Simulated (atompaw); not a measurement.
Atompaw 4.2.0.5 input:

```
Ho 67
GGA-PBESOL loggrid 2001 logderivrange -5 5 251
6 6 5 4 0 0
6 1 0
5 2 0.5
4 3 10.5
0 0 0
c
c
c
c
v
v
c
c
c
v
v
c
c
v
v
3
2.55 2.00 2.10 1.50
n
n
y
1.8
n
y
2.1
n
custom polynom vanderbiltortho besselshape
4 0.5 troulliermartins
1.95
2.55
1.80
2.55
2.55
2.55
1.35
1.35
```

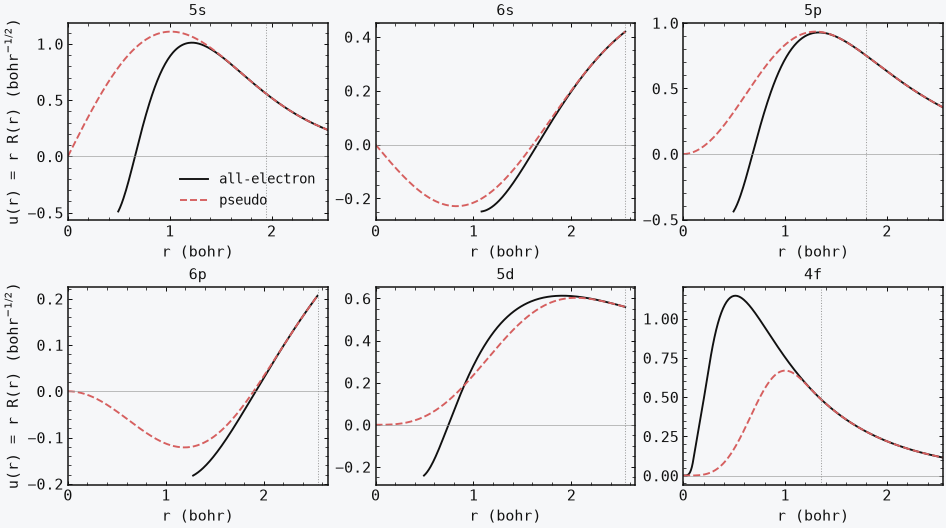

Pseudo-waves (dashed) against the all-electron radial functions (solid). Dotted lines mark the matching radii. The all-electron curves start outside the innermost oscillations, which aren't drawn.

Pseudo-waves: 5s has no node; 6s has a node at about 1.6 bohr; 5p has no node; 6p has a node at about 1.9 bohr; 5d has no node; 4f has no node. A node in 6s and 6p is allowed, since a lower shell of the same l is also in the valence.

- Cutoffs needed: 110 Ry and 180 Ry (the cutoffs, on a coarse ladder, from which the occupation-weighted sum of valence levels, in a spherical-Bessel basis at the reference potential, stays within 10 and 1 mRy of its value at 400 Ry)
- Ghost test: no ghost state below the valence levels in the s, p, d, f channels (spherical-Bessel basis up to 400 Ry, 20 bohr box)
- Lowest eigenvalue of the overlap operator: 0.64 (s channel)
- Overlap eigenvalues printed by atompaw (projector basis): 0.442, 0.692, 0.753, 4.09, 61.1, 96.5, 279, 2.19e+03
- Share of each valence orbital outside the PAW sphere: 5s 2 %, 6s 90 %, 5p 5 %, 6p 97 %, 5d 49 %, 4f 1 %

Timing: the atompaw run behind this took 2.8 s of wall time on one thread (processor not recorded).
